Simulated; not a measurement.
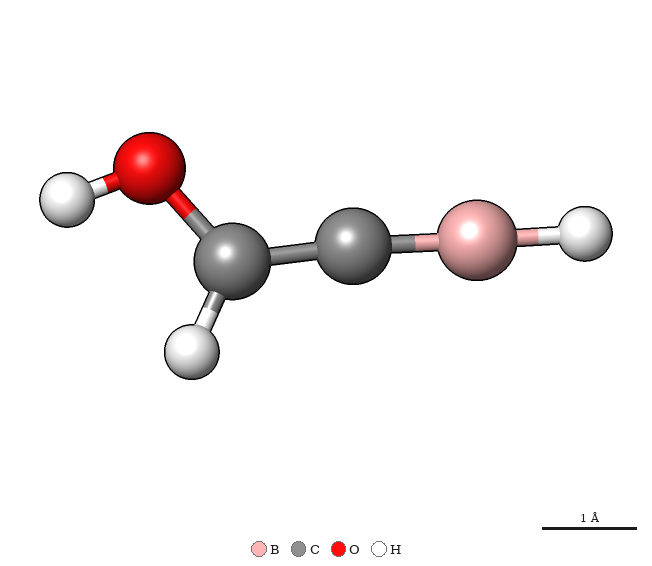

The geometry was computed by an optimisation with PBE0-D4/def2-TZVP. No frequency run is at hand to confirm it as a minimum.

**Which formula does it have?**

C₂H₃BO, 7 atoms: 2 carbon, 3 hydrogen, 1 boron and 1 oxygen.

**Count the bonded pairs by element.**

1 C–B, 1 C–C, 1 B–H, 1 C–O, 1 C–H, 1 O–H. Sticks follow a distance rule.

The PBE0-D4/def2-TZVP run behind this (7 atoms in its input) took 16 s on 2 threads of Arm Neoverse V1. The host was shared, so the time is rough. The program was a development build.
